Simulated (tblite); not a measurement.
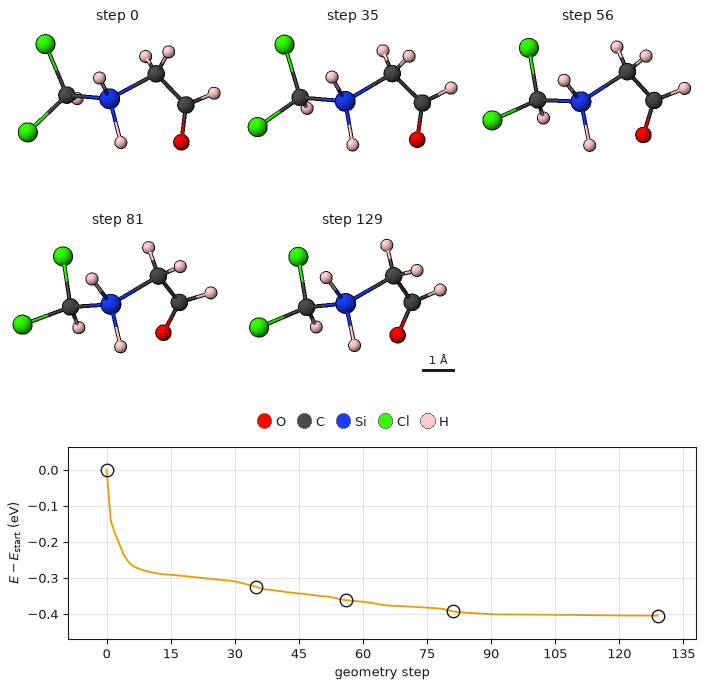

Frames of a relaxation of C3H6Cl2OSi, marked on the history of the run. A ball-and-stick model, seen face on.

All numbers below come from tblite, GFN2-xTB geometry optimisation, gas phase. 

Q: What happens along the run?

A: The energy falls by 0.404 eV in 129 geometry steps. A Cl atom moves most after the best rigid fit: 1.11 Å. By element the largest moves are Cl 1.11 Å, O 0.98 Å, H 0.95 Å, C 0.45 Å, Si 0.19 Å. Some distances before and after: C–Si 1.845 → 1.925 Å, C–Si 1.866 → 1.910 Å, C–H 1.132 → 1.091 Å, H–Si 1.495 → 1.458 Å. Bond angles that change, for instance: H–Si–H 106.5° → 113.2°, C–C–H 115.4° → 109.0°, C–Si–H 112.4° → 106.5°. Among other motions, groups turn about C–Si by about 45°, C–Si by about 25°. Cost: 1.7 s on 1 thread of Arm Neoverse N1 (shared host). From step 0 to 35: a Cl atom moves most (0.38 Å), energy −0.324 eV. From step 35 to 56: a Cl atom moves most (0.50 Å), energy −0.037 eV. From step 56 to 81: the O atom moves most (0.49 Å), energy −0.031 eV. From step 81 to 129: an H atom moves most (0.29 Å), energy −0.012 eV.
